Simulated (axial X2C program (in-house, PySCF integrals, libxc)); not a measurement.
Relativistic diatomic calculation, with input and output: DbLi⁺

- system: DbLi⁺, single determinant with Ω = 1/2 (not the lowest found). The distance is the PBE0 minimum at charge 1.
- method: expectation values, HF and Kohn-Sham, two-component X2C with atomic mean-field Coulomb and Gaunt terms, Db dyall-cv3z, Li dyall-cv3z (cores contracted) (axial X2C program (in-house, PySCF integrals, libxc))

**Results in brief**

```tsv
quantity	value
outcome	converged; the levels of theory disagree widely
hardware	1 thread of Arm Neoverse N1, 98 GiB of memory available, shared host
wall time	14 s
peak memory	0.49 GiB
```

**The input**
```
{"zs": [105, 3], "q": 1, "bas": ["dyall-cv3z", "dyall-cv3z"], "r0": 2.82, "levels": ["PBE0", "HF", "PBE", "B3LYP", "BP86"], "nst": 3}
```

The line is the task of a batch: nuclear charges, charge, bases, the levels to run, a first guess of the distance and further settings. This report covers the levels named above. The log is that of the reference distance, started from orbitals converged before.

Launched within a batch (the task file carries these settings):
```bash
python <driver script> task.json out
```

**The program's output**
```
two-component X2C + atomic mean field  PBE0
basis functions 263  fitting functions 1140  grid points 5084
iter        total energy     max residual
   1     -39650.456498439     1.91e-05
   2     -39650.456498459     1.22e-05
   3     -39650.456498465     1.12e-05
   4     -39650.456498474     5.39e-06
   5     -39650.456498476     2.59e-06
converged
one-electron -53564.25719163  Coulomb 14538.68372723  exact exchange -155.03346455  xc functional -477.36775092  nuclear repulsion 56.75547206  atomic mean-field constant -49.23729066
```

**Expectation values by level of theory**

```csv
quantity,PBE0,HF,PBE,B3LYP,BP86
effective field for an electron dipole moment (GV/cm),−47.5,−176,−54.4,−45.2,−54.0
field gradient at the first nucleus (a.u.),1.21,−1.62,1.16,2.87,1.47
field gradient at the second nucleus (a.u.),−0.0164,−0.0156,−0.0160,−0.0151,−0.0153
"A∥/gI, first nucleus (MHz)",3210,13400,2680,3480,2640
"A∥/gI, second nucleus (MHz)",30.7,55.9,33.6,33.2,31.6
```

Each column comes from one determinant, in a basis with contracted cores. The levels disagree widely: the effective field runs from −176 to −45.2 GV/cm, A∥/gI at the first nucleus runs from 2640 to 13400 MHz and the field gradient at the first nucleus runs from −1.62 to 2.87 a.u. They may not all have settled in the same state, and these values aren't reliable properties of the molecule.

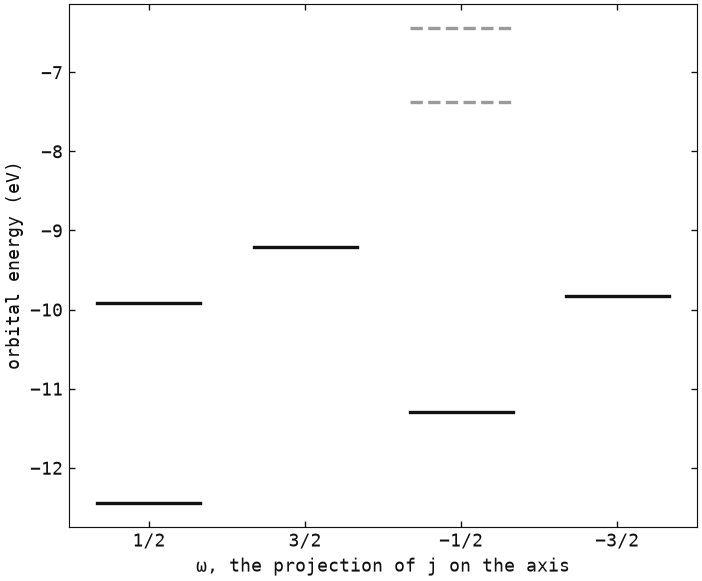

*Orbital energies (PBE0) near the frontier at 2.94 Å, filled (solid) and empty (dashed).*

The highest filled spinor (3/2; 94 % Db d, 4 % Li p) lies at −9.22 eV, the lowest empty one (−1/2; 88 % Db d, 6 % Li p) at −7.37 eV.
